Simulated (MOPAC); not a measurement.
# PM3 run of SiN3H6F (SMILES N[Si](N)(N)F)

What is the adiabatic ionisation energy of SiN3H6F at PM3? 

Program for the calculation: MOPAC 23.2.5.

1 further run of the same task is left out (set aside as unsound or not needed).

## (1) The system as given

SiN3H6F has 11 atoms, charge 0, and is taken as a singlet. SMILES: `N[Si](N)(N)F`. All atoms were displaced at random from a relaxed shape. The run starts from this shape.

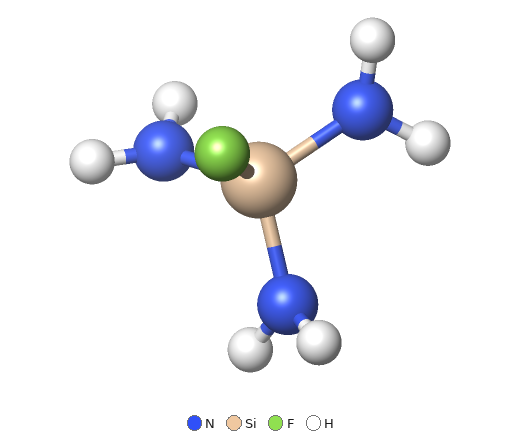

The structure, seen from a chosen angle (nitrogen blue, silicon light orange, fluorine green, hydrogen white).

## (2) A geometry optimisation at PM3

Input file job.mop:

```
PM3 CYCLES=300 GNORM=0.01 DISP MULLIK GRADIENTS AUX(PRECISION=6) THREADS=1
FH6N3Si charge 0
N[Si](N)(N)F
N -1.473877 1 -0.656575 1 -0.012012 1
Si -0.088257 1 0.318274 1 -0.017788 1
N 0.794279 1 0.074818 1 1.409915 1
N 0.883960 1 -0.030349 1 -1.381859 1
F -0.516242 1 1.844618 1 -0.086104 1
H -2.320717 1 -0.393848 1 0.444440 1
H -1.628048 1 -1.319534 1 -0.745901 1
H 0.495643 1 -0.605927 1 2.085180 1
H 1.421850 1 0.718851 1 1.787538 1
H 0.706473 1 0.372555 1 -2.263165 1
H 1.789383 1 -0.384721 1 -1.272374 1
```

Run with:

```console
$ mopac job.mop
```

job.out:

```text
MOPAC v23.2.5
PM3 CALCULATION RESULTS

 *  PM3        - The PM3 Hamiltonian to be used
 *  THREADS=1  - MULTI-THREADING NOT USED
 *  CYCLES=    - DO A MAXIMUM OF 300 STEPS
 *  GNORM      - EXIT WHEN GRADIENT NORM DROPS BELOW 0.010
 *  AUX        - OUTPUT AUXILIARY INFORMATION
 *  GRADIENTS  - ALL GRADIENTS TO BE PRINTED
 *  DISP       - PRINT DISPERSION AND HYDROGEN BOND ENERGIES
 *  MULLIK     - THE MULLIKEN ANALYSIS TO BE PERFORMED
PM3 CYCLES=300 GNORM=0.01 DISP MULLIK GRADIENTS AUX(PRECISION=6) THREADS=1
 FH6N3Si charge 0
 N[Si](N)(N)F
   ATOM   CHEMICAL          X               Y               Z
  NUMBER   SYMBOL      (ANGSTROMS)     (ANGSTROMS)     (ANGSTROMS)

     1       N         -1.47387700  *  -0.65657500  *  -0.01201200  *
     2      Si         -0.08825700  *   0.31827400  *  -0.01778800  *
     3       N          0.79427900  *   0.07481800  *   1.40991500  *
     4       N          0.88396000  *  -0.03034900  *  -1.38185900  *
     5       F         -0.51624200  *   1.84461800  *  -0.08610400  *
     6       H         -2.32071700  *  -0.39384800  *   0.44444000  *
     7       H         -1.62804800  *  -1.31953400  *  -0.74590100  *
     8       H          0.49564300  *  -0.60592700  *   2.08518000  *
     9       H          1.42185000  *   0.71885100  *   1.78753800  *
    10       H          0.70647300  *   0.37255500  *  -2.26316500  *
    11       H          1.78938300  *  -0.38472100  *  -1.27237400  *

          CARTESIAN COORDINATES

    NO.       ATOM           X           Y           Z

     1         N         -1.4739     -0.6566     -0.0120
     2        Si         -0.0883      0.3183     -0.0178
     3         N          0.7943      0.0748      1.4099
     4         N          0.8840     -0.0303     -1.3819
     5         F         -0.5162      1.8446     -0.0861
     6         H         -2.3207     -0.3938      0.4444
     7         H         -1.6280     -1.3195     -0.7459
     8         H          0.4956     -0.6059      2.0852
     9         H          1.4219      0.7189      1.7875
    10         H          0.7065      0.3726     -2.2632
    11         H          1.7894     -0.3847     -1.2724

           Empirical Formula: H6 N3 Si F  =    11 atoms

      MOLECULAR POINT GROUP   :   C1

      RHF CALCULATION, NO. OF DOUBLY OCCUPIED LEVELS = 16

          Geometry optimization using EF

          DIAGONAL MATRIX USED AS START HESSIAN

 CYCLE:     1 TIME:   0.008 TIME LEFT:  2.00D  GRAD.:    97.247 HEAT: -141.8274
 CYCLE:     2 TIME:   0.000 TIME LEFT:  2.00D  GRAD.:    95.832 HEAT: -144.7195
 CYCLE:     3 TIME:   0.008 TIME LEFT:  2.00D  GRAD.:    65.125 HEAT: -146.9341
 CYCLE:     4 TIME:   0.008 TIME LEFT:  2.00D  GRAD.:    46.708 HEAT: -147.7431
 CYCLE:     5 TIME:   0.000 TIME LEFT:  2.00D  GRAD.:    32.442 HEAT: -148.5371
 CYCLE:     6 TIME:   0.008 TIME LEFT:  2.00D  GRAD.:    30.886 HEAT: -148.8130
 CYCLE:     7 TIME:   0.000 TIME LEFT:  2.00D  GRAD.:    22.352 HEAT: -149.1677
 CYCLE:     8 TIME:   0.008 TIME LEFT:  2.00D  GRAD.:    28.429 HEAT: -149.3123
 CYCLE:     9 TIME:   0.000 TIME LEFT:  2.00D  GRAD.:    31.862 HEAT: -149.4568
 CYCLE:    10 TIME:   0.000 TIME LEFT:  2.00D  GRAD.:    17.278 HEAT: -149.8314
[... 112 lines of further cycles ...]
 CYCLE:   123 TIME:   0.008 TIME LEFT:  2.00D  GRAD.:     0.043 HEAT: -151.3699
 CYCLE:   124 TIME:   0.000 TIME LEFT:  2.00D  GRAD.:     0.517 HEAT: -151.3696
 CYCLE:   125 TIME:   0.000 TIME LEFT:  2.00D  GRAD.:     0.059 HEAT: -151.3699
 CYCLE:   126 TIME:   0.008 TIME LEFT:  2.00D  GRAD.:     0.036 HEAT: -151.3698
 CYCLE:   127 TIME:   0.000 TIME LEFT:  2.00D  GRAD.:     0.073 HEAT: -151.3698
 CYCLE:   128 TIME:   0.008 TIME LEFT:  2.00D  GRAD.:     0.067 HEAT: -151.3698
 CYCLE:   129 TIME:   0.000 TIME LEFT:  2.00D  GRAD.:     2.034 HEAT: -151.3681
 CYCLE:   130 TIME:   0.008 TIME LEFT:  2.00D  GRAD.:     0.089 HEAT: -151.3697
 CYCLE:   131 TIME:   0.000 TIME LEFT:  2.00D  GRAD.:     0.109 HEAT: -151.3696
 CYCLE:   132 TIME:   0.000 TIME LEFT:  2.00D  GRAD.:     0.095 HEAT: -151.3696

 HEAT OF FORMATION IS ESSENTIALLY STATIONARY

 -------------------------------------------------------------------------------
 PM3 CYCLES=300 GNORM=0.01 DISP MULLIK GRADIENTS AUX(PRECISION=6) THREADS=1
 FH6N3Si charge 0
 N[Si](N)(N)F

     GEOMETRY OPTIMISED USING EIGENVECTOR FOLLOWING (EF).
     SCF FIELD WAS ACHIEVED

                              PM3 CALCULATION

          FINAL HEAT OF FORMATION =       -151.36961 KCAL/MOL =    -633.33044 KJ/MOL

          TOTAL ENERGY            =     -25295.72825 KCAL/MOL = ELECTRONIC ENERGY + CORE-CORE REPULSION
          ENERGY OF ATOMS         =      25144.35865 KCAL/MOL
                              SUM =       -151.36961 KCAL/MOL
          DISPERSION ENERGY       =          0.00000 KCAL/MOL
                              SUM =       -151.36961 KCAL/MOL = FINAL HEAT OF FORMATION

          TOTAL ENERGY            =      -1096.92660 EV
          ELECTRONIC ENERGY       =      -3347.63850 EV
          CORE-CORE REPULSION     =       2250.71191 EV
          COSMO AREA              =        118.82 SQUARE ANGSTROMS
          COSMO VOLUME            =        106.52 CUBIC ANGSTROMS

          GRADIENT NORM           =          0.09518          =       0.02870 PER ATOM
          IONIZATION POTENTIAL    =          9.123298 EV
          HOMO LUMO ENERGIES (EV) =         -9.123  0.847
          NO. OF FILLED LEVELS    =         16
          MOLECULAR WEIGHT        =         95.1514         POINT GROUP:  C3

          MOLECULAR DIMENSIONS (Angstroms)

            Atom       Atom       Distance
            H     9    H     7     4.25499
            H    11    H     6     4.04865
            H     8    H    10     3.56894

          SCF CALCULATIONS        =        144

          WALL-CLOCK TIME         =      0.500 SECONDS
          COMPUTATION TIME        =      0.338 SECONDS

       FINAL  POINT  AND  DERIVATIVES

   PARAMETER     ATOM    TYPE            VALUE        GRADIENT
      1          1  N    CARTESIAN X    -1.545079      0.021343  KCAL/ANGSTROM
      2          1  N    CARTESIAN Y    -0.683352     -0.007441  KCAL/ANGSTROM
      3          1  N    CARTESIAN Z     0.086556     -0.024451  KCAL/ANGSTROM
      4          2 Si    CARTESIAN X    -0.091953      0.008601  KCAL/ANGSTROM
      5          2 Si    CARTESIAN Y     0.345415     -0.003370  KCAL/ANGSTROM
      6          2 Si    CARTESIAN Z    -0.020023     -0.000368  KCAL/ANGSTROM
      7          3  N    CARTESIAN X     0.930227     -0.024646  KCAL/ANGSTROM
      8          3  N    CARTESIAN Y     0.088600     -0.046923  KCAL/ANGSTROM
      9          3  N    CARTESIAN Z     1.418955      0.023692  KCAL/ANGSTROM
     10          4  N    CARTESIAN X     0.827030      0.007177  KCAL/ANGSTROM
     11          4  N    CARTESIAN Y    -0.070146      0.014938  KCAL/ANGSTROM
     12          4  N    CARTESIAN Z    -1.491241      0.004298  KCAL/ANGSTROM
     13          5  F    CARTESIAN X    -0.531845     -0.005540  KCAL/ANGSTROM
     14          5  F    CARTESIAN Y     1.878841     -0.006197  KCAL/ANGSTROM
     15          5  F    CARTESIAN Z    -0.086296     -0.008050  KCAL/ANGSTROM
     16          6  H    CARTESIAN X    -2.420440     -0.001948  KCAL/ANGSTROM
     17          6  H    CARTESIAN Y    -0.225044     -0.011512  KCAL/ANGSTROM
     18          6  H    CARTESIAN Z    -0.061605     -0.000504  KCAL/ANGSTROM
     19          7  H    CARTESIAN X    -1.531021     -0.013284  KCAL/ANGSTROM
     20          7  H    CARTESIAN Y    -1.535106      0.028199  KCAL/ANGSTROM
     21          7  H    CARTESIAN Z    -0.435378      0.015304  KCAL/ANGSTROM
     22          8  H    CARTESIAN X     0.813505      0.004915  KCAL/ANGSTROM
     23          8  H    CARTESIAN Y    -0.778165      0.042960  KCAL/ANGSTROM
     24          8  H    CARTESIAN Z     1.901924     -0.022252  KCAL/ANGSTROM
     25          9  H    CARTESIAN X     0.947623      0.005975  KCAL/ANGSTROM
     26          9  H    CARTESIAN Y     0.832973      0.003059  KCAL/ANGSTROM
     27          9  H    CARTESIAN Z     2.085233      0.006326  KCAL/ANGSTROM
     28         10  H    CARTESIAN X     1.119606     -0.003513  KCAL/ANGSTROM
     29         10  H    CARTESIAN Y     0.698479     -0.015471  KCAL/ANGSTROM
     30         10  H    CARTESIAN Z    -2.058528      0.003640  KCAL/ANGSTROM
     31         11  H    CARTESIAN X     1.593428      0.000919  KCAL/ANGSTROM
     32         11  H    CARTESIAN Y    -0.700811      0.001758  KCAL/ANGSTROM
     33         11  H    CARTESIAN Z    -1.376680      0.002365  KCAL/ANGSTROM

   ATOM   CHEMICAL          X               Y               Z
  NUMBER   SYMBOL      (ANGSTROMS)     (ANGSTROMS)     (ANGSTROMS)

     1       N         -1.54507868  *  -0.68335221  *   0.08655553  *
     2      Si         -0.09195275  *   0.34541504  *  -0.02002310  *
     3       N          0.93022670  *   0.08859966  *   1.41895477  *
     4       N          0.82702988  *  -0.07014624  *  -1.49124081  *
     5       F         -0.53184550  *   1.87884114  *  -0.08629613  *
     6       H         -2.42044030  *  -0.22504380  *  -0.06160468  *
     7       H         -1.53102118  *  -1.53510565  *  -0.43537829  *
     8       H          0.81350489  *  -0.77816504  *   1.90192423  *
     9       H          0.94762303  *   0.83297253  *   2.08523341  *
    10       H          1.11960577  *   0.69847880  *  -2.05852832  *
    11       H          1.59342835  *  -0.70081122  *  -1.37668047  *

                             CARTESIAN COORDINATES

   1    N       -1.545078683    -0.683352206     0.086555530
   2   Si       -0.091952750     0.345415037    -0.020023099
   3    N        0.930226705     0.088599657     1.418954768
   4    N        0.827029882    -0.070146242    -1.491240815
   5    F       -0.531845496     1.878841138    -0.086296134
   6    H       -2.420440296    -0.225043799    -0.061604685
   7    H       -1.531021180    -1.535105651    -0.435378291
   8    H        0.813504890    -0.778165039     1.901924232
   9    H        0.947623026     0.832972527     2.085233412
  10    H        1.119605774     0.698478795    -2.058528323
  11    H        1.593428351    -0.700811224    -1.376680473

           Empirical Formula: H6 N3 Si F  =    11 atoms

      MOLECULAR POINT GROUP   :   C3

                  EIGENVALUES
 -28.37264 -27.44363 -27.44067 -21.45995 -16.43691 -16.18788 -16.18092 -15.48008
 -14.60593 -14.59887 -13.58195 -12.59088 -12.57706  -9.15139  -9.14263  -9.12330
   0.84710   1.51168   1.51619   1.61964   4.61072   4.89694   4.90217   5.77938
   5.78410   6.00972

              NET ATOMIC CHARGES AND DIPOLE CONTRIBUTIONS

  ATOM NO.   TYPE          CHARGE      No. of ELECS.   s-Pop       p-Pop
    1          N          -0.252254        5.2523     1.43910     3.81316
    2         Si           0.764728        3.2353     0.99862     2.23665
    3          N          -0.252410        5.2524     1.43955     3.81286
    4          N          -0.250633        5.2506     1.43913     3.81150
    5          F          -0.291535        7.2915     1.60722     5.68431
    6          H           0.045302        0.9547     0.95470
    7          H           0.048737        0.9513     0.95126
    8          H           0.048741        0.9513     0.95126
    9          H           0.045350        0.9546     0.95465
   10          H           0.045438        0.9546     0.95456
   11          H           0.048535        0.9515     0.95147
 DIPOLE           X         Y         Z       TOTAL
 POINT-CHG.     0.283    -0.977     0.031     1.018
 HYBRID        -0.171     0.550    -0.008     0.576
 SUM            0.112    -0.427     0.024     0.442

          ATOMIC ORBITAL ELECTRON POPULATIONS

     Atom    s        px        py        pz
    1  N   1.43910   1.05332   1.09969   1.66016
    2 Si   0.99862   0.77891   0.67033   0.78741
    3  N   1.43955   1.65745   1.01499   1.14042
    4  N   1.43913   1.32590   1.19392   1.29168
    5  F   1.60722   1.94496   1.77985   1.95950
    6  H   0.95470
    7  H   0.95126
    8  H   0.95126
    9  H   0.95465
   10  H   0.95456
   11  H   0.95147

           MULLIKEN POPULATION ANALYSIS

        MULLIKEN POPULATIONS AND CHARGES

      NO.  ATOM   POPULATION      CHARGE
        1    N     5.387948     -0.387948
        2   Si     3.022294      0.977706
        3    N     5.387993     -0.387993
        4    N     5.386072     -0.386072
        5    F     7.310848     -0.310848
        6    H     0.919612      0.080388
        7    H     0.915264      0.084736
        8    H     0.915321      0.084679
        9    H     0.919585      0.080415
       10    H     0.919484      0.080516
       11    H     0.915579      0.084421

 *                    *
 * JOB ENDED NORMALLY *
 *                    *

 TOTAL JOB TIME:             0.51 SECONDS

 == MOPAC DONE ==
```

It took 0.52 s on 1 thread of Arm Neoverse N1, shared host.

Step by step:

```tsv
step	energy from the first frame kept (eV)	largest force (eV/Å)
0	0.0000	2.4350
6	-0.3183	0.4883
12	-0.3706	0.2254
18	-0.3863	0.0708
24	-0.3925	0.1907
30	-0.4024	0.1987
36	-0.4096	0.0809
42	-0.4124	0.0712
48	-0.4129	0.0403
54	-0.4133	0.0156
60	-0.4134	0.0128
66	-0.4131	0.0702
72	-0.4134	0.0077
78	-0.4134	0.0432
84	-0.4137	0.0118
90	-0.4138	0.0242
96	-0.4138	0.0390
102	-0.4135	0.0491
108	-0.4138	0.0151
114	-0.4138	0.0114
120	-0.4138	0.0016
126	-0.4138	0.0016
131	-0.4138	0.0025
```

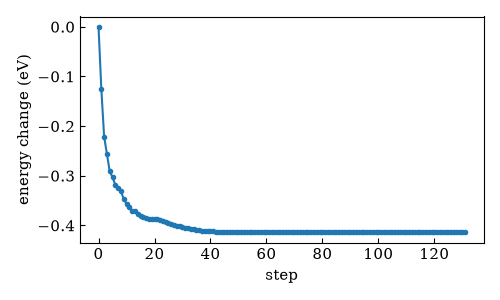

Energy along the run.

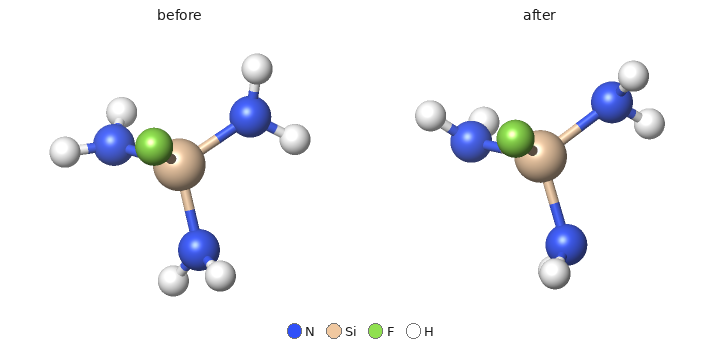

Before and after, at one scale.

After the run. Bond lengths: N1–Si2 1.784 Å, Si2–N3 1.784 Å, Si2–N4 1.784 Å, Si2–F5 1.597 Å, N1–H6 0.999 Å, N1–H7 0.999 Å, N3–H8 0.999 Å, N3–H9 0.999 Å, N4–H10 0.999 Å, N4–H11 0.999 Å. Some angles: N1–Si2–N3 109.6°, N1–Si2–N4 109.6°, N1–Si2–F5 109.4°, N3–Si2–N4 109.7°, N3–Si2–F5 109.2°, N4–Si2–F5 109.4°, Si2–N1–H6 116.1°, Si2–N1–H7 116.7°, Si2–N3–H8 116.6°, Si2–N3–H9 116.1°.

(Part 1 of 2 ends here.)
